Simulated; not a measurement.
# WF2: single-point calculation

System: WF2 (P-3m1, 3 atoms in the cell).
Method: DFT PBE+U, scalar-relativistic, plane waves, PAW, Ueff = 6.2 eV on W d, spin-polarised.

The structure was built on a prototype by a generator; it need not be a known phase. Figures and captions count atoms from 1; the log counts them from 0 in places.

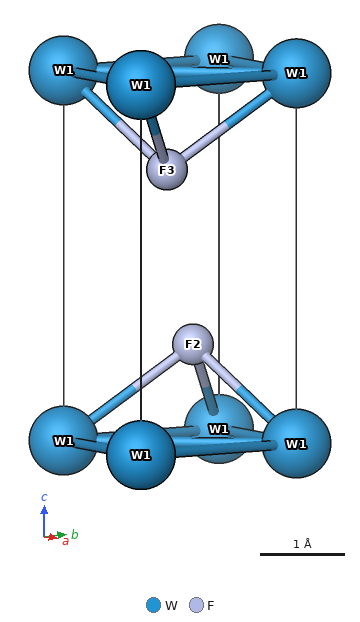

Fig. 1: The structure (ball-and-stick view of the cell of the calculation, seen at an oblique angle; atoms are numbered from 1 in the order of the input). An atom can appear more than once, as a periodic image. Near neighbours in the periodic cell (some may lie outside the picture): W has 6 F at 1.98 Å and 6 W at 2.83 Å; F has 3 W at 1.98 Å.

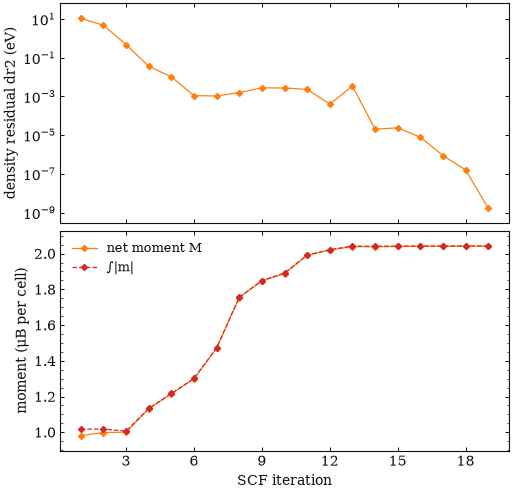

Fig. 2: Convergence of the self-consistent field: density residual dr2 and magnetic moment against the SCF iteration. The residual comes down, with one marked jump up, by a factor of about 9, at step 13. The net moment goes from 1.0 to 2.0 μB per cell.

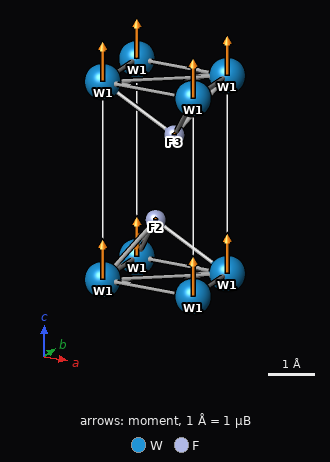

Fig. 3: Magnetic moments of the sites as orange arrows (ball-and-stick view of the cell of the calculation, seen slightly off an axis; atoms are numbered from 1 in the order of the input); small moments hardly show. The run is collinear, so the axis drawn is arbitrary. Site moments: W1 (0.95 μB); F2, F3 (0.08 μB). They are counted near the atoms and needn't add up to the moment of the cell.

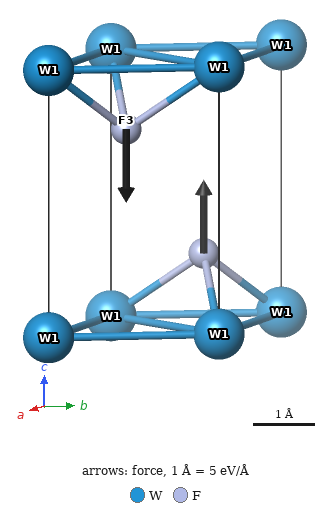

Fig. 4: Forces on the atoms as black arrows (ball-and-stick view of the cell of the calculation, seen slightly off an axis; atoms are numbered from 1 in the order of the input). The largest act on F2, F3 (6.10 eV/Å). The geometry is not a stationary point of this energy.

The input and output of the run follow.

### Input file
```yaml
crystal:
  lattice:
    - [2.8314, 0.0, 0.0]
    - [-1.4157, 2.4520643283, 0.0]
    - [0.0, 0.0, 4.4288900107]
  atoms:
    - { symbol: W, position: [0.0, 0.0, 0.0], spin: 1.0 }
    - { symbol: F, position: [0.3333333333, 0.6666666667, 0.2522516935] }
    - { symbol: F, position: [0.6666666667, 0.3333333333, 0.7477483065] }
basis:
  ecutwfc: 420
kpoints:
  mp_grid: { grid: [6, 6, 4] }
hamiltonian:
  xc: pbe
  hubbard: { sites: [{ species: W, l: d, u_eff: 6.2 }] }
scf:
  occupations: { method: gaussian, width: 0.1 }
  lower_state_search: "off"
output:
  forces: true
  stress: true
  eigenvalues: true
  populations: true
magnetization:
  spin_polarized: true
```

Run as:
```bash
dft run input.yaml --threads 1 --pin off --max-ram 2560MiB --backend cpu --events-out ev --progress --plain --runs-dir out
```

### The program's output
```
W: projections on atomic orbitals take those of the free atom [Kr 4d10 4f14] 5s2 5p6 5d4 6s2, of charge +0.00 (hamiltonian.pseudopotentials.projection_atoms); the dataset's partial waves leave at most 6.5e-5 of an orbital's norm unspanned inside its sphere
F: projections on atomic orbitals take those of the free atom [He] 2s2 2p5, of charge +0.00 (hamiltonian.pseudopotentials.projection_atoms); the dataset's partial waves leave at most 1.6e-8 of an orbital's norm unspanned inside its sphere
Engine: dft, x86_64-unknown-linux-gnu
Pseudopotentials: kind: paw
Pseudopotential: W, paw, valence charge 14, recommended cutoff 420 eV (normal), W.paw
Pseudopotential: F, paw, valence charge 7, recommended cutoff 420 eV (normal), F.paw
Functional definition: PBE
  parameter kappa = 0.804
  parameter beta = 0.06672455060314922
  exchange = pbe_x(kappa = kappa, mu = beta*pi^2/3)
  correlation = pbe_c(beta = beta)
Crystal: 3 atoms, lattice volume = 30.749 Å³
Basis set: ecut = 420 eV, 603 PW (Γ), exchange–correlation on 40×40×60 points (8 copies of the dense FFT grid, shifted against one another)
Bands: 19, of which v1, the nominal top of the filled ones, is band 14 counted from 1 (13 counted from 0)
Symmetry: 12 space group operations
Space group: P-3m1 (ITA 164), of the structure as read, at distance tolerance 3.1e-5 Å
Magnetic group: BNS 164.85 (UNI 1315), of the structure as read, at distance tolerance 3.1e-5 Å
k-points: 24 of 144
Non-local potential: W, projectors of the file, l = 0: 3, l = 1: 2, l = 2: 2, l = 3: 1
Non-local potential: F, projectors of the file, l = 0: 2, l = 1: 2, l = 2: 1
PAW form: soft (Blöchl's): semilocal exchange-correlation on the pseudo side does not see the compensation charge
PAW one-centre angular grid: W, 590 points (default); XC on 64 Gauss nodes
PAW one-centre angular grid: F, 110 points (default); XC on 64 Gauss nodes
Initial density: superposition of atomic densities (chi_scale 0.1, normalization cell, long waves kept (reshape's long-wave potential 0.07 eV rms))
Starting moments: Σ|m| = 1 μB on 1 of 3 sites
Initial wavefunctions: pseudopotential atomic-orbital guess
Functional: x = pbe(κ = 0.804, μ = 0.2195149727645171), c = pbe(β = 0.06672455060314922)
SCF iter   1: F=—  HF=-11991.454379 eV  |F-HF|=—  |Δ(HF+E_count)|=         —  Δρ=8.15e-2 (↑7.91e-2 ↓8.15e-2)  dr2=1.07e1  dr2_m=9.81e-2  M=0.981 μB ∫|m|=1.017 μB  β_m=0.30  ethr=3.10e-3  ⟨swp⟩=6.1  Hψ=4864  notcnv=0
preconditioner: auto → none  [metal: Δε(μ)=0.107 eV  Ē_g=15.383 eV  σ=0.100 eV  W_gap=0.47  n_scr=8 (ndim 8)  ℏωp=29.9 eV  f_vac=0.002  D(μ)=0.81/eV (n_scr^D=2)  sad-step TF]
SCF iter   2: F=—  HF=-11990.926527 eV  |F-HF|=—  |Δ(HF+E_count)|=   5.28e-1  Δρ=4.71e-2 (↑4.60e-2 ↓4.71e-2)  dr2=4.73e0  dr2_m=5.99e-2  M=0.998 μB ∫|m|=1.018 μB  β_m=0.30  ethr=3.10e-3  ⟨swp⟩=3.4  Hψ=1990  notcnv=0  defer=16
SCF iter   3: F=—  HF=-11990.064452 eV  |F-HF|=—  |Δ(HF+E_count)|=   8.62e-1  Δρ=2.34e-2 (↑2.34e-2 ↓1.81e-2)  dr2=4.77e-1  dr2_m=3.92e-2  M=1.001 μB ∫|m|=1.006 μB  β_m=0.30  ethr=3.10e-3  ⟨swp⟩=3.4  Hψ=2099  notcnv=0  defer=16
SCF iter   4: F=—  HF=-11990.276953 eV  |F-HF|=—  |Δ(HF+E_count)|=   2.13e-1  Δρ=1.68e-2 (↑1.68e-2 ↓7.47e-3)  dr2=3.62e-2  dr2_m=3.29e-2  M=1.131 μB ∫|m|=1.133 μB  β_m=1.00  ethr=1.70e-3  ⟨swp⟩=2.2  Hψ=1809  notcnv=0  defer=23
SCF iter   5: F=—  HF=-11990.532338 eV  |F-HF|=—  |Δ(HF+E_count)|=   2.55e-1  Δρ=6.30e-3 (↑6.30e-3 ↓4.80e-3)  dr2=1.02e-2  dr2_m=5.16e-3  M=1.215 μB ∫|m|=1.217 μB  β_m=1.00  ethr=1.29e-4  ⟨swp⟩=2.5  Hψ=1782  notcnv=0  defer=23
SCF iter   6: F=—  HF=-11990.678925 eV  |F-HF|=—  |Δ(HF+E_count)|=   1.47e-1  Δρ=3.46e-3 (↑3.27e-3 ↓3.46e-3)  dr2=1.10e-3  dr2_m=2.26e-3  M=1.299 μB ∫|m|=1.301 μB  β_m=1.00  ethr=3.66e-5  ⟨swp⟩=2.1  Hψ=1769  notcnv=0  defer=23
SCF iter   7: F=—  HF=-11990.777345 eV  |F-HF|=—  |Δ(HF+E_count)|=   9.84e-2  Δρ=5.45e-3 (↑5.45e-3 ↓5.08e-3)  dr2=1.05e-3  dr2_m=7.38e-3  M=1.470 μB ∫|m|=1.472 μB  β_m=1.00  ethr=3.93e-6  ⟨swp⟩=2.0  Hψ=1633  notcnv=0  defer=23
SCF iter   8: F=—  HF=-11990.869585 eV  |F-HF|=—  |Δ(HF+E_count)|=   9.22e-2  Δρ=9.06e-3 (↑9.06e-3 ↓8.87e-3)  dr2=1.58e-3  dr2_m=2.20e-2  M=1.754 μB ∫|m|=1.756 μB  β_m=1.00  ethr=3.77e-6  ⟨swp⟩=2.1  Hψ=1647  notcnv=0  defer=23
SCF iter   9: F=—  HF=-11990.976445 eV  |F-HF|=—  |Δ(HF+E_count)|=   1.07e-1  Δρ=3.97e-3 (↑3.97e-3 ↓3.60e-3)  dr2=2.77e-3  dr2_m=3.00e-3  M=1.847 μB ∫|m|=1.849 μB  β_m=1.00  ethr=3.77e-6  ⟨swp⟩=2.8  Hψ=1699  notcnv=0  defer=23
SCF iter  10: F=—  HF=-11991.036540 eV  |F-HF|=—  |Δ(HF+E_count)|=   6.01e-2  Δρ=2.75e-3 (↑2.75e-3 ↓2.23e-3)  dr2=2.72e-3  dr2_m=7.35e-4  M=1.888 μB ∫|m|=1.891 μB  β_m=0.30  ethr=3.77e-6  ⟨swp⟩=2.1  Hψ=1673  notcnv=0  defer=23
Mixer restart at iter 10: flushing history
spin-set hold released at iteration 10 (site moments contracting): the magnetisation degrees of freedom join the quasi-Newton model from the next iteration; the mixer history was flushed
SCF iter  11: F=—  HF=-11991.077481 eV  |F-HF|=—  |Δ(HF+E_count)|=   4.09e-2  Δρ=5.49e-3 (↑5.49e-3 ↓3.93e-3)  dr2=2.30e-3  dr2_m=5.74e-3  M=1.990 μB ∫|m|=1.992 μB  β_m=0.65  ethr=3.77e-6  ⟨swp⟩=2.4  Hψ=1513  notcnv=0  defer=21
SCF iter  12: F=—  HF=-11991.139831 eV  |F-HF|=—  |Δ(HF+E_count)|=   6.24e-2  Δρ=3.44e-3 (↑3.44e-3 ↓3.00e-3)  dr2=3.97e-4  dr2_m=2.78e-3  M=2.020 μB ∫|m|=2.022 μB  β_m=0.82  ethr=3.77e-6  ⟨swp⟩=2.5  Hψ=1641  notcnv=0  defer=20
SCF iter  13: F=—  HF=-11991.160975 eV  |F-HF|=—  |Δ(HF+E_count)|=   2.11e-2  Δρ=1.96e-3 (↑1.93e-3 ↓1.96e-3)  dr2=3.45e-3  dr2_m=1.55e-5  M=2.039 μB ∫|m|=2.042 μB  β_m=0.66  ethr=1.42e-6  ⟨swp⟩=2.7  Hψ=1988  notcnv=0  defer=22
SCF iter  14: F=—  HF=-11991.159497 eV  |F-HF|=—  |Δ(HF+E_count)|=   1.48e-3  Δρ=8.95e-4 (↑8.95e-4 ↓7.80e-4)  dr2=2.02e-5  dr2_m=1.92e-4  M=2.038 μB ∫|m|=2.041 μB  β_m=0.73  ethr=1.42e-6  ⟨swp⟩=2.7  Hψ=1768  notcnv=0  defer=22
SCF iter  15: F=—  HF=-11991.159944 eV  |F-HF|=—  |Δ(HF+E_count)|=   4.47e-4  Δρ=5.00e-4 (↑5.00e-4 ↓4.15e-4)  dr2=2.39e-5  dr2_m=5.35e-5  M=2.040 μB ∫|m|=2.042 μB  β_m=0.82  ethr=7.23e-8  ⟨swp⟩=2.2  Hψ=1573  notcnv=0  defer=22
SCF iter  16: F=—  HF=-11991.160072 eV  |F-HF|=—  |Δ(HF+E_count)|=   1.27e-4  Δρ=2.70e-4 (↑2.70e-4 ↓1.84e-4)  dr2=7.90e-6  dr2_m=1.35e-5  M=2.040 μB ∫|m|=2.043 μB  β_m=0.91  ethr=7.23e-8  ⟨swp⟩=2.6  Hψ=1449  notcnv=0  defer=22
SCF iter  17: F=—  HF=-11991.160104 eV  |F-HF|=—  |Δ(HF+E_count)|=   3.26e-5  Δρ=1.23e-4 (↑1.23e-4 ↓1.07e-4)  dr2=8.90e-7  dr2_m=3.47e-6  M=2.041 μB ∫|m|=2.043 μB  β_m=0.89  ethr=2.82e-8  ⟨swp⟩=2.5  Hψ=1514  notcnv=0  defer=22
SCF iter  18: F=—  HF=-11991.160114 eV  |F-HF|=—  |Δ(HF+E_count)|=   9.48e-6  Δρ=3.19e-5 (↑3.19e-5 ↓1.99e-5)  dr2=1.61e-7  dr2_m=1.76e-7  M=2.041 μB ∫|m|=2.043 μB  β_m=0.82  ethr=3.18e-9  ⟨swp⟩=2.2  Hψ=1535  notcnv=0  defer=22
SCF iter  19: F=-11991.160114 eV  HF=-11991.160114 eV  |F-HF|=2.85e-9  |Δ(HF+E_count)|=   4.45e-7  Δρ=3.25e-6 (↑3.25e-6 ↓7.57e-7)  dr2=1.72e-9  dr2_m=8.52e-10  M=2.041 μB ∫|m|=2.043 μB  ethr=3.57e-10  ⟨swp⟩=8.2  Hψ=4261  notcnv=0
SCF 1 converged in 19 iterations: F = -11991.160114 eV  dr2 = 1.72e-9
  greatest PAW one-centre occupation: 0.999 electrons in one spin orbital (limit 2), on the W atom at site 0 (counted from 0), in its partial waves of l = 0
SCF converged after 19 iterations
Magnetization: 2.0409 μB (15.0204 up, 12.9796 down)
Absolute magnetization: 2.0436 μB (∫|ρ↑−ρ↓|, with the PAW one-centre terms)
Spin contamination: 0.0027 ħ² per cell (⟨S²⟩ above its minimum at these occupations)
Per-site moments (μB) at R_I (Å): [(0.9454687074247828, 0.8167500000411897), (0.08209537995591405, 0.8167500000411897), (0.08209537995591402, 0.8167500000411897)]
Free energy (F): -11991.160114 eV
Harris-Foulkes:  -11991.160114 eV  (|F-HF|=2.85e-9)
Internal energy: -11991.159420 eV  (E = F + TS)
E sigma→0 (E₀):  -11991.159767 eV
Entropy (-TS):   -0.000694 eV (-0.231 meV/atom)
Fermi energy:    17.404122 eV
--- Per-component energies (eV) ---
  E_band       = -149.602930
  E_kinetic    = 891.082609
  E_local      = -2052.891161  (includes V_loc(G=0)·N_el)
  E_nonlocal   = 155.874919
  E_hartree    = 787.814114
  E_xc         = -430.166965
  E_vxc        = -448.374568  (∫ρ·V_xc dr)
  E_hubbard    = 3.887249  (on-site DFT+U / exact-exchange correction)
  E_vhub       = -7.185219  (the Hubbard potential's part of the band-sum identity)
  E_paw        = -8969.137504  (= ΣΔE_a)
  E_vpaw       = -263.740995  (= ΣTr[D̂ρ^β])
  E_aug_tail   = 0.004060  (compensation charges beyond the density's cutoff)
  E_ewald      = -2377.626739
  E_smearing   = -0.000694  (= −TS)
  E_closure    = -0.000000  (closes the sum)
  Σ components = -11991.160114   (vs F -11991.160114, Δ=0.00e0)
--- Forces (eV/Å), atoms counted from 1 ---
  atom   1  W      0.00000000    -0.00000000     0.00000000
  atom   2  F      0.00000000    -0.00000000     6.10067596
  atom   3  F     -0.00000000     0.00000000    -6.10067596
  max |Σ_I F_I| component: 6.53e-31 eV/Å
--- Stress (GPa, compression-positive) ---
      103.648078       0.000000       0.000000
        0.000000     103.648078       0.000000
        0.000000       0.000000      78.878449
  P = ⅓ Tr σ = 95.3915 GPa (953.915 kbar)
--- Band table (eV; the first three rows and the last of 48) ---
  k-point 0 ↑: bands = ["-57.8298", "-23.0166", "-21.9387", "-21.9387", "-12.0793", "-10.3951", "3.5471", "6.2129", "6.2129", "8.4280", "8.4280", "8.6481", "13.1086", "13.1086", "13.7043", "16.4679", "21.7768", "21.7768", "22.6323"]
  k-point 1 ↑: bands = ["-57.8357", "-23.0239", "-21.9386", "-21.9386", "-11.9691", "-10.5294", "3.9901", "6.2554", "6.2554", "7.9454", "8.3664", "8.3664", "13.0793", "13.0793", "13.7390", "17.2701", "21.8651", "21.8651", "21.9318"]
  k-point 2 ↑: bands = ["-57.8429", "-23.0286", "-21.9386", "-21.9386", "-11.8417", "-10.6735", "4.6317", "6.2997", "6.2997", "7.0909", "8.3026", "8.3026", "13.0501", "13.0501", "13.7049", "18.4298", "20.8144", "21.9542", "21.9542"]
  k-point 23 ↓: bands = ["-56.8966", "-21.9431", "-21.9431", "-21.3505", "-10.5874", "-10.5874", "6.3750", "6.3750", "6.7519", "7.6585", "7.6585", "7.7346", "17.5847", "17.5847", "21.0784", "23.6684", "23.6684", "25.4982", "28.6573"]
Occupation matrices written to [file]
--- Löwdin populations: 3 sites ---
  site symbol       q [e]    m [muB]
     0      W     13.1531     1.9068
     1      F      7.3730     0.0617
     2      F      7.3730     0.0617
  spilling = 0.003601 (of n_electrons = 28.000000)
```

### File populations.tsv
```
# site	symbol	l	j	q_up	q_dn
# orbitals = lowdin
# n_electrons = 28.000000
# spilling = 0.003601
# projection_atom_W: [Kr 4d10 4f14] 5s2 5p6 5d4 6s2
# projection_atom_F: [He] 2s2 2p5
0	W	0_5S	-	0.987088	0.985435
0	W	0_6S	-	0.192866	0.173630
0	W	1_5P	-	2.993413	2.992252
0	W	2_5D	-	3.356574	1.471825
1	F	0_2S	-	0.916547	0.914958
1	F	1_2P	-	2.800829	2.740709
2	F	0_2S	-	0.916547	0.914958
2	F	1_2P	-	2.800829	2.740709
```

### Key numbers

```tsv
quantity	value
outcome	converged
space group (tolerance 0.01 Å)	P-3m1 (164)
electrons treated	28
free energy	−11991.1601 eV
Fermi energy	17.404 eV
gap on the k-point mesh	none (metallic)
net moment of the cell	2.04 μB
integrated absolute moment	2.04 μB
pressure	95.39 GPa
largest force (length of the vector)	6.101 eV/Å
hardware	1 thread of Intel Xeon (Sapphire Rapids), 16 GiB of memory available, shared host
wall time	8.9 s (CPU time 4.4 s; the host was busy)
peak memory	0.4 GiB
```

### Remarks

The electronic state found may not be the lowest one. Spin–orbit coupling is left out, which matters for W. The cell is under a pressure of 95 GPa at this level, so it is not at its equilibrium volume.
